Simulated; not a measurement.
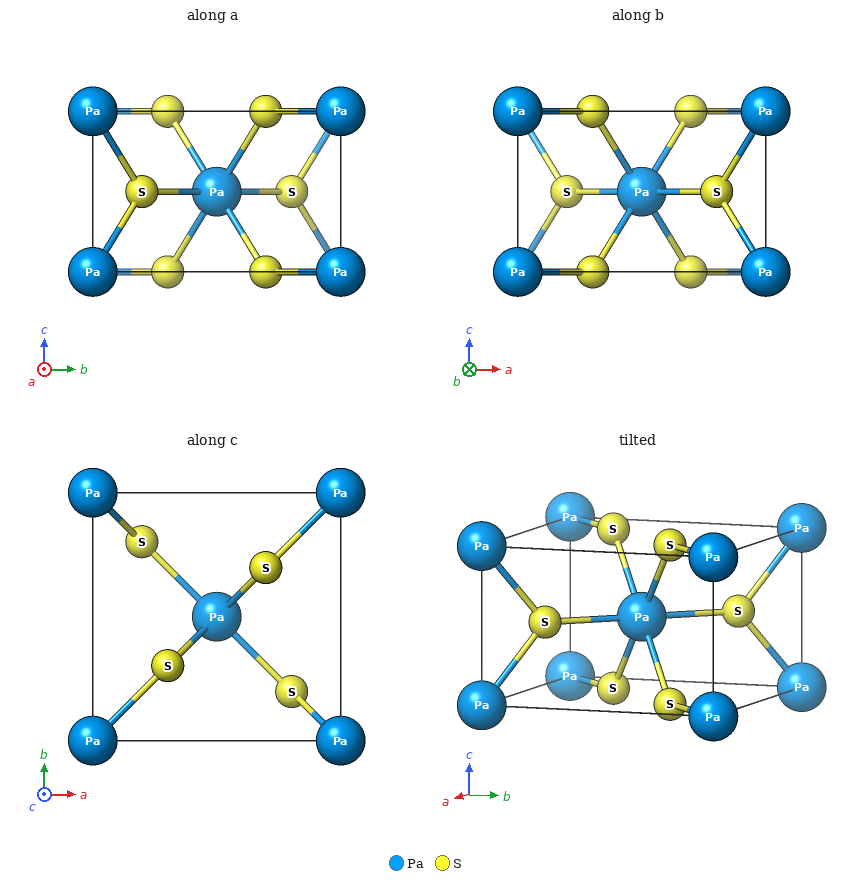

Structure drawing (ball-and-stick), viewed along the a axis, along the b axis, along the c axis and slightly off an axis. The lines enclose the conventional unit cell; boundary atoms appear with their images.

Lattice parameters: a = 6.2682 Å, b = 6.2682 Å, c = 4.0590 Å, α = 90.000°, β = 90.000°, γ = 90.000°.

Convert the drawing into a CIF with its space group and independent sites, with free fractional coordinates to two decimals.

```cif
data_structure
_symmetry_space_group_name_H-M 'P 42/m n m'
_symmetry_Int_Tables_number 136
_cell_length_a 6.2682
_cell_length_b 6.2682
_cell_length_c 4.0590
_cell_angle_alpha 90.000
_cell_angle_beta 90.000
_cell_angle_gamma 90.000
_cell_volume 159.48
loop_
_atom_site_label
_atom_site_type_symbol
_atom_site_symmetry_multiplicity
_atom_site_Wyckoff_symbol
_atom_site_fract_x
_atom_site_fract_y
_atom_site_fract_z
_atom_site_occupancy
Pa1 Pa 2 a 0.00 0.00 0.00 1
S1 S 4 f 0.30 0.30 0.00 1
```

Starting structure: a structure type filled with these elements by a generator (whether the compound takes this form wasn't checked). Earlier steps of the study may have refined or changed the cell and positions. An electronic-structure calculation with the program was run on it.

Cost: the PBEsol phonon run behind this took 3.7 min on 4 threads of AMD EPYC 9R14 (Zen 4), with a peak memory of 3.6 GiB. Launch command: `dft run input.yaml --threads 4 --pin off --max-ram 8192MiB --backend cpu --events-out ev --progress --plain --runs-dir out`. The host was shared, and the program was a development build.
